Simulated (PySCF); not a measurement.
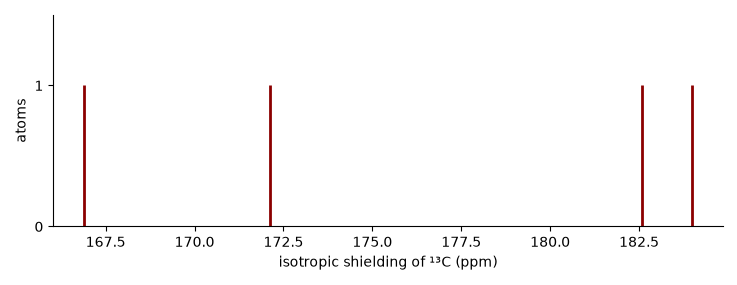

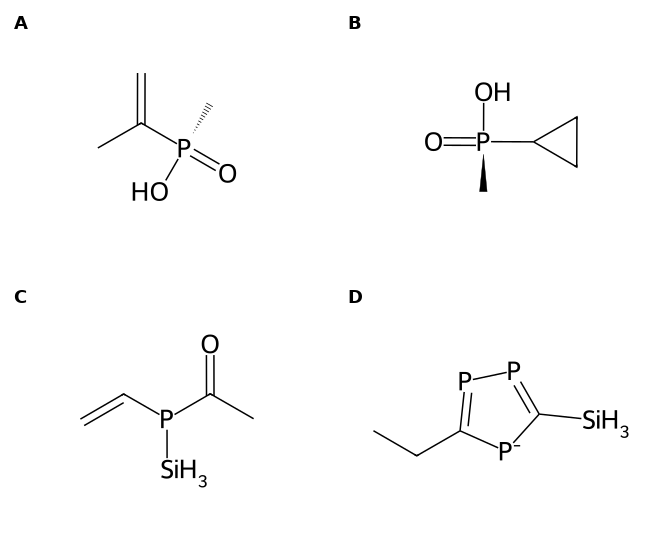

The sticks are computed shieldings of one of the molecules, for one fixed geometry (GFN2-xTB) with near-equal lines merged to their mean. Low shielding means a high chemical shift. Method: GIAO PBE0/pcSseg-1 NMR shielding, non-relativistic, gas phase (PySCF 2.14.0).

> Which molecule gives this pattern?

B, `C[P@@](=O)(O)C1CC1`. Its 4 C atoms give lines at 166.9, 172.1, 182.6, 184.0 ppm.

The geometry is semi-empirical. Around P, Si such bond lengths and angles can be off by a tenth of an ångström or more and by several degrees, and values that hang on the shape move with them.

Timing: 4 timed runs behind this (PBE0/pcSseg-1 NMR shielding; inputs of 16 atoms) took 69 s to 1.7 min of wall time each, on one thread (processor not recorded).
